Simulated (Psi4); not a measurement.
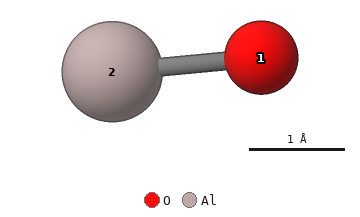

*The structure as given in the input (ball-and-stick view, seen at a tilt; atoms are numbered from 1 in the order of the input). Sticks mark near contacts.*

## Run report: AlO, property calculation

System: AlO (oxoaluminum), multiplicity 2, SMILES [O]=[Al].
Method: CASSCF/cc-pVDZ, ROHF (Psi4 1.11).

The geometry comes from this level: PBE0-D4/def2-TZVP.

**Input file (run.py)**
```python
import psi4

psi4.set_memory(1600000000)
psi4.set_num_threads(1)
psi4.core.set_output_file('psi4.out', False)

mol = psi4.geometry("""
0 2
O      0.000000     0.000000    -0.024920
Al     0.000000     0.000000     1.594970
symmetry c1
""")

psi4.set_options({
    'reference': 'rohf',
    'puream': True,
    'scf_type': 'df',
    'restricted_docc': [7],
    'active': [7],
    'mcscf_type': 'df',
    'mcscf_maxiter': 80,
    'mcscf_r_convergence': 0.0001,
    'mcscf_e_convergence': 1e-06,
    'nat_orbs': True,
    'maxiter': 100,
})

result, w = psi4.energy('casscf/cc-pVDZ', molecule=mol, return_wfn=True)
psi4.oeprop(w, 'DIPOLE', 'QUADRUPOLE', 'MULLIKEN_CHARGES', 'LOWDIN_CHARGES')
print(f'casscf/cc-pVDZ energy: {result:.10f} Eh')
```

Launched with:
```bash
python run.py
```

**What the program printed**
```
=> Loading Basis Set <=

    Name: CC-PVDZ
    Role: ORBITAL
    Keyword: BASIS

         ---------------------------------------------------------
                                   SCF
                             ROHF Reference
                        1 Threads,   1525 MiB Core
         ---------------------------------------------------------

  ==> Geometry <==

    Molecular point group: c1
    Full point group: C_inf_v

    Geometry (in Angstrom), charge = 0, multiplicity = 2:

       Center              X                  Y                   Z               Mass
    ------------   -----------------  -----------------  -----------------  -----------------
         O            0.000000000000     0.000000000000    -1.017001665941    15.994914619570
         AL           0.000000000000     0.000000000000     0.602888334059    26.981538530000

  Running in c1 symmetry.

  Rotational constants: A = ************  B =      0.63975  C =      0.63975 [cm^-1]
  Rotational constants: A = ************  B =  19179.09385  C =  19179.09385 [MHz]
  Nuclear repulsion =   33.974177203192809

  Charge       = 0
  Multiplicity = 2
  Electrons    = 21
  Nalpha       = 11
  Nbeta        = 10

  ==> Algorithm <==

  SCF Algorithm Type is DF.
  DIIS enabled.
  MOM disabled.
  Fractional occupation disabled.
  Guess Type is SAD.
  Energy threshold   = 1.00e-08
  Density threshold  = 1.00e-08
  Integral threshold = 1.00e-12

  ==> Primary Basis <==

  Basis Set: CC-PVDZ
    Blend: CC-PVDZ
    Number of shells: 14
    Number of basis functions: 32
    Number of Cartesian functions: 34
    Spherical Harmonics?: true
    Max angular momentum: 2

   => Loading Basis Set <=

    Name: (CC-PVDZ AUX)
    Role: JKFIT
    Keyword: DF_BASIS_SCF

  ==> Integral Setup <==

  DFHelper Memory: AOs need 0.002 GiB; user supplied 1.118 GiB.
  SCF_SUBTYPE=INCORE selected. In-core MEM_DF algorithm will be used.
  Using in-core AOs.

  ==> MemDFJK: Density-Fitted J/K Matrices <==

    J tasked:                   Yes
    K tasked:                   Yes
    wK tasked:                   No
    Memory [MiB]:              1144
    Algorithm:                 Core
    Schwarz Cutoff:           1E-12
    Mask sparsity (%):       0.0000
    Fitting Condition:        1E-10

   => Auxiliary Basis Set <=

  Basis Set: (CC-PVDZ AUX)
    Blend: CC-PVDZ-JKFIT
    Number of shells: 60
    Number of basis functions: 182
    Number of Cartesian functions: 211
    Spherical Harmonics?: true
    Max angular momentum: 3

  Minimum eigenvalue in the overlap matrix is 2.5481084517E-02.
  Reciprocal condition number of the overlap matrix is 8.9507410656E-03.
    Using symmetric orthogonalization.

  ==> Pre-Iterations <==

  SCF Guess: Superposition of Atomic Densities via on-the-fly atomic UHF (no occupation information).

   -------------------------
    Irrep   Nso     Nmo
   -------------------------
     A         32      32
   -------------------------
    Total      32      32
   -------------------------

  ==> Iterations <==

                           Total Energy        Delta E     RMS |[F,P]|

   @DF-ROHF iter SAD:  -315.72080744789884   -3.15721e+02   0.00000e+00
   @DF-ROHF iter   1:  -316.45312797741377   -7.32321e-01   1.62641e-02 DIIS
   @DF-ROHF iter   2:  -315.67507270894976    7.78055e-01   3.42188e-02 DIIS
   @DF-ROHF iter   3:  -316.71233692045831   -1.03726e+00   1.65890e-03 DIIS
   @DF-ROHF iter   4:  -316.71685205032082   -4.51513e-03   4.04545e-04 DIIS
   @DF-ROHF iter   5:  -316.71736403687743   -5.11987e-04   1.92364e-04 DIIS
   @DF-ROHF iter   6:  -316.71745221053817   -8.81737e-05   1.12394e-04 DIIS
   @DF-ROHF iter   7:  -316.71746746148244   -1.52509e-05   3.69135e-05 DIIS
   @DF-ROHF iter   8:  -316.71746946702604   -2.00554e-06   1.41085e-05 DIIS
   @DF-ROHF iter   9:  -316.71747042205101   -9.55025e-07   7.84670e-06 DIIS
   @DF-ROHF iter  10:  -316.71747120105380   -7.79003e-07   1.00887e-06 DIIS
   @DF-ROHF iter  11:  -316.71747121142039   -1.03666e-08   1.33325e-07 DIIS
   @DF-ROHF iter  12:  -316.71747121154789   -1.27500e-10   2.82407e-08 DIIS
   @DF-ROHF iter  13:  -316.71747121155005   -2.16005e-12   1.60038e-09 DIIS
  Energy and wave function converged.

  ==> Post-Iterations <==

    Orbital Energies [Eh]
    ---------------------

    Doubly Occupied:

       1A    -58.514932     2A    -20.483092     3A     -4.931120
       4A     -3.242552     5A     -3.242552     6A     -3.241903
       7A     -1.161298     8A     -0.462231     9A     -0.398883
      10A     -0.398883

    Singly Occupied:

      11A     -0.210082

    Virtual:

      12A      0.059417    13A      0.059417    14A      0.148593
      15A      0.265048    16A      0.346697    17A      0.346697
      18A      0.402772    19A      0.402772    20A      0.427553
      21A      0.517133    22A      0.517133    23A      0.795817
      24A      1.423421    25A      1.423421    26A      1.424785
      27A      2.200501    28A      3.065000    29A      3.065000
      30A      3.121118    31A      3.121118    32A      3.285771

    Final Occupation by Irrep:
              A
    DOCC [    10 ]
    SOCC [     1 ]
    NA   [    11 ]
    NB   [    10 ]

  @DF-ROHF Final Energy:  -316.71747121155005

   => Energetics <=

    Nuclear Repulsion Energy =             33.9741772031928093
    One-Electron Energy =                -508.8340565244654954
    Two-Electron Energy =                 158.1424081097225951
    Total Energy =                       -316.7174712115501052

Computation Completed

Properties will be evaluated at   0.000000,   0.000000,   0.000000 [a0]

Properties computed using the SCF density matrix

 Multipole Moments:

 ------------------------------------------------------------------------------------
     Multipole            Electronic (a.u.)      Nuclear  (a.u.)        Total (a.u.)
 ------------------------------------------------------------------------------------

 L = 1.  Multiply by 2.5417464519 to convert [e a0] to [Debye]
 Dipole X            :         -0.0000000            0.0000000           -0.0000000
 Dipole Y            :          0.0000000            0.0000000            0.0000000
 Dipole Z            :          2.8378076           -0.5640171            2.2737905
 Magnitude           :                                                    2.2737905

 ------------------------------------------------------------------------------------

	total time  =          1 seconds =       0.02 minutes
  Constructing Basis Sets for MCSCF...

   => Loading Basis Set <=

    Name: (CC-PVDZ AUX)
    Role: JKFIT
    Keyword: DF_BASIS_SCF

         ---------------------------------------------------------
                Multi-Configurational Self-Consistent Field
                            (a 'D E T C I' module)

         ---------------------------------------------------------

Warning: iopen=0,opentype!=closed. Making iopen=1

   ==> Parameters <==

    EX LEVEL       =        7      H0 BLOCKSIZE  =     1000
    VAL EX LEVEL   =        0      H0 GUESS SIZE =     1000
    H0COUPLINGSIZE =        0      H0 COUPLING   =       NO
    MAXITER        =       12      NUM PRINT     =       20
    NUM ROOTS      =        1      ICORE         =        1
    PRINT LVL      =        1      FCI           =      YES
    R CONV         = 1.00e-07      MIXED         =      YES
    E CONV         = 1.00e-06      MIXED4        =      YES
    R4S            =       NO      REPL OTF      =       NO
    DIAG METHOD    =      SEM      FOLLOW ROOT   =        0
    PRECONDITIONER = DAVIDSON      UPDATE        = DAVIDSON
    S              =   0.5000      Ms0           =       NO
    GUESS VECTOR   =  H0BLOCK      OPENTYPE      = HIGHSPIN
    COLLAPSE SIZE  =        1      HD AVG        = EVANGELISTI
    MAX NUM VECS   =       13      REF SYM       =     AUTO
    IOPEN        =      YES

    EX ALLOW       =  1  1  1  1  1  1  1
    STATE AVERAGE  =  0(1.00)

   ==> CI Orbital and Space information <==

   ------------------------------------
               Space    Total     A
   ------------------------------------
                 Nso       32    32
                 Nmo       32    32
               Ndocc       10    10
               Nsocc        1     1
   ------------------------------------
               MCSCF Spaces
   ------------------------------------
         Frozen DOCC        0     0
     Restricted DOCC        7     7
              Active        7     7
     Restricted UOCC       18    18
         Frozen UOCC        0     0
   ------------------------------------

   ==> Setting up CI strings <==

    There are 35 alpha and 35 beta strings
    The CI space requires 1225 (1.22E+03) determinants and 1 blocks

   ==> Setting up DF-MCSCF integrals <==

  DFHelper Memory: AOs need 0.002 GiB; user supplied 1.192 GiB.
  SCF_SUBTYPE=INCORE selected. In-core MEM_DF algorithm will be used.
  Using in-core AOs.

  ==> MemDFJK: Density-Fitted J/K Matrices <==

    J tasked:                   Yes
    K tasked:                   Yes
    wK tasked:                   No
    Memory [MiB]:              1220
    Algorithm:                 Core
    Schwarz Cutoff:           1E-12
    Mask sparsity (%):       0.0000
    Fitting Condition:        1E-10

   => Auxiliary Basis Set <=

  Basis Set: (CC-PVDZ AUX)
    Blend: CC-PVDZ-JKFIT
    Number of shells: 60
    Number of basis functions: 182
    Number of Cartesian functions: 211
    Spherical Harmonics?: true
    Max angular momentum: 3

  DFHelper Memory: AOs need 0.002 GiB; user supplied 1.192 GiB.
  SCF_SUBTYPE=INCORE selected. In-core MEM_DF algorithm will be used.
  Using in-core AOs.

   ==> Starting DF-MCSCF iterations <==

           Iter         Total Energy       Delta E   Orb RMS    CI RMS  NCI NORB
   @DF-MCSCF  1:   -316.752512148622   -3.5041e-02  1.56e-02  9.40e-07   11    1  Initial CI
      Warning! Maxstep = 0.67, scaling to 0.50
   @DF-MCSCF  2:   -316.809816389645   -5.7304e-02  9.07e-03  0.00e+00   12    1  TS
   @DF-MCSCF  3:   -316.830673453359   -2.0857e-02  4.67e-03  7.21e-06   12    1  TS
   @DF-MCSCF  4:   -316.838725980364   -8.0525e-03  2.77e-03  2.69e-06   12    1  TS, DIIS
   @DF-MCSCF  5:   -316.842098554137   -3.3726e-03  1.74e-03  1.19e-06   12    1  TS, DIIS
   @DF-MCSCF  6:   -316.844170238446   -2.0717e-03  1.59e-03  7.41e-07   12    1  TS, DIIS
   @DF-MCSCF  7:   -316.844551187346   -3.8095e-04  5.96e-04  1.03e-06   11    1  TS, DIIS
   @DF-MCSCF  8:   -316.844551543761   -3.5641e-07  3.88e-04  4.93e-07   11    1  TS, DIIS
   @DF-MCSCF  9:   -316.844608880174   -5.7336e-05  1.46e-04  2.95e-07   11    1  TS, DIIS
   @DF-MCSCF 10:   -316.844615746830   -6.8667e-06  2.23e-04  6.12e-08   11    1  TS, DIIS
   @DF-MCSCF 11:   -316.844625713505   -9.9667e-06  1.28e-04  8.54e-08   11    1  TS, DIIS
   @DF-MCSCF 12:   -316.844628812208   -3.0987e-06  2.13e-05  6.92e-08   11    1  TS, DIIS
   @DF-MCSCF 13:   -316.844629092935   -2.8073e-07  5.45e-06  5.97e-09   12    1  TS, DIIS

          @DF-MCSCF has converged!

   @DF-MCSCF Final Energy: -316.844629092934724

   Computing CI Natural Orbitals

   ==> Starting CI iterations <==

    H0 Block Eigenvalue = -316.84028863

    Simultaneous Expansion Method (Block Davidson Method)
    Using 1 initial trial vectors

     Iter   Root       Total Energy       Delta E      C RMS

   @CI  0:     0   -316.840288633084   -1.3036E+01   1.2095E-01
   @CI  1:     0   -316.844229783173   -3.9412E-03   3.4971E-02
   @CI  2:     0   -316.844585124884   -3.5534E-04   8.8170E-03
   @CI  3:     0   -316.844616380459   -3.1256E-05   3.5392E-03
   @CI  4:     0   -316.844623456582   -7.0761E-06   2.6314E-03
   @CI  5:     0   -316.844627901522   -4.4449E-06   1.4244E-03
   @CI  6:     0   -316.844628897363   -9.9584E-07   6.8807E-04 c

   ==> Energetics <==

    SCF energy =         -316.717471211550105
    Total MCSCF energy = -316.844629092934724

   ==> MCSCF root 0 information <==

    MCSCF Root 0 energy =  -316.844628897363407

   Active Space Natural occupation numbers:

         A   1.958144         A   1.951523         A   1.951523
         A   1.009883         A   0.048658         A   0.048658
         A   0.031610

   The 20 most important determinants:

    *   1   -0.964541  (    0,    0)  8AX 9AX 10AX 11AA
    *   2   -0.093614  (    2,    4)  8AX 9AX 11AA 12AX
    *   3   -0.093614  (    7,   11)  8AX 10AX 11AA 13AX
    *   4    0.063011  (    7,    4)  8AX 9AB 10AA 11AA 12AB 13AA
    *   5    0.063011  (    2,   11)  8AX 9AA 10AB 11AA 12AA 13AB
    *   6    0.057386  (    2,    3)  8AA 9AX 10AB 11AX 12AA
    *   7   -0.057386  (    7,    3)  8AA 9AB 10AX 11AX 13AA
    *   8   -0.055327  (   18,   22)  9AX 10AX 11AA 14AX
    *   9   -0.048257  (    2,   22)  8AA 9AX 10AB 11AA 12AA 14AB
    *  10    0.048257  (    7,   22)  8AA 9AB 10AX 11AA 13AA 14AB
    *  11    0.047239  (   15,    3)  8AA 9AX 10AX 11AB 14AA
    *  12   -0.045902  (   18,    4)  8AB 9AX 10AA 11AA 12AB 14AA
    *  13    0.045902  (   18,   11)  8AB 9AA 10AX 11AA 13AB 14AA
    *  14   -0.045101  (    0,   16)  8AX 9AA 10AA 11AA 12AB 13AB
    *  15   -0.042393  (   12,    0)  8AX 9AB 10AB 11AA 12AA 13AA
    *  16    0.038912  (   18,    3)  9AX 10AX 11AX 14AA
    *  17    0.037926  (    0,    8)  8AA 9AX 10AA 11AX 12AB
    *  18   -0.037926  (    0,   15)  8AA 9AA 10AX 11AX 13AB
    *  19    0.028279  (    0,   27)  8AA 9AX 10AA 11AA 12AB 14AB
    *  20   -0.028279  (    0,   32)  8AA 9AA 10AX 11AA 13AB 14AB

Properties will be evaluated at   0.000000,   0.000000,   0.000000 [a0]

Properties computed using the CASSCF density matrix

 Multipole Moments:

 ------------------------------------------------------------------------------------
     Multipole            Electronic (a.u.)      Nuclear  (a.u.)        Total (a.u.)
 ------------------------------------------------------------------------------------

 L = 1.  Multiply by 2.5417464519 to convert [e a0] to [Debye]
 Dipole X            :         -0.0000000            0.0000000           -0.0000000
 Dipole Y            :          0.0000000            0.0000000            0.0000000
 Dipole Z            :          2.3326204           -0.5640171            1.7686033
 Magnitude           :                                                    1.7686033

 ------------------------------------------------------------------------------------

Properties will be evaluated at   0.000000,   0.000000,   0.000000 [a0]
OEProp: No title given, name of density matrix used for the following properties is 'T'

 Multipole Moments:

 ------------------------------------------------------------------------------------
     Multipole            Electronic (a.u.)      Nuclear  (a.u.)        Total (a.u.)
 ------------------------------------------------------------------------------------

 L = 1.  Multiply by 2.5417464519 to convert [e a0] to [Debye]
 Dipole X            :         -0.0000000            0.0000000           -0.0000000
 Dipole Y            :          0.0000000            0.0000000            0.0000000
 Dipole Z            :          2.3326204           -0.5640171            1.7686033
 Magnitude           :                                                    1.7686033

 L = 2.  Multiply by 1.3450342976 to convert [e a0^2] to [Debye ang]
 Quadrupole XX       :        -11.9717002            0.0000000          -11.9717002
 Quadrupole XY       :         -0.0000000            0.0000000           -0.0000000
 Quadrupole XZ       :         -0.0000000            0.0000000           -0.0000000
 Quadrupole YY       :        -11.9717002            0.0000000          -11.9717002
 Quadrupole YZ       :          0.0000000            0.0000000            0.0000000
 Quadrupole ZZ       :        -60.5435693           46.4220771          -14.1214922
 Traceless XX        :         16.1906230          -15.4740257            0.7165973
 Traceless YY        :         16.1906230          -15.4740257            0.7165973
 Traceless ZZ        :        -32.3812461           30.9480514           -1.4331947

 ------------------------------------------------------------------------------------
  Mulliken Charges: (a.u.)
   Center  Symbol    Alpha    Beta     Spin     Total
       1     O     4.35414  4.16225  0.19190 -0.51639
       2    AL     6.64586  5.83775  0.80810  0.51639

   Total alpha = 11.00000, Total beta = 10.00000, Total charge =  0.00000

  Lowdin Charges: (a.u.)
   Center  Symbol    Alpha    Beta     Spin     Total
       1     O     4.22148  4.03896  0.18252 -0.26043
       2    AL     6.77852  5.96104  0.81748  0.26043

  Total alpha = 11.00000, Total beta = 10.00000, Total charge =  0.00000
```

**Summary**

- outcome: converged
- total energy: −316.844629 hartree
- SCF energy: −316.717471 hartree
- CASSCF energy: −316.844629 hartree
- correlation energy: −0.127158 hartree
- basis functions: 32
- hardware: 1 thread of Intel Xeon @ 2.70GHz, 189 GiB of memory available, shared host
- wall time: 9.9 s
- peak memory: 0.24 GiB

**Notes**

The record of the run, not the program, notes: active space taken by orbital order; may be a local solution.
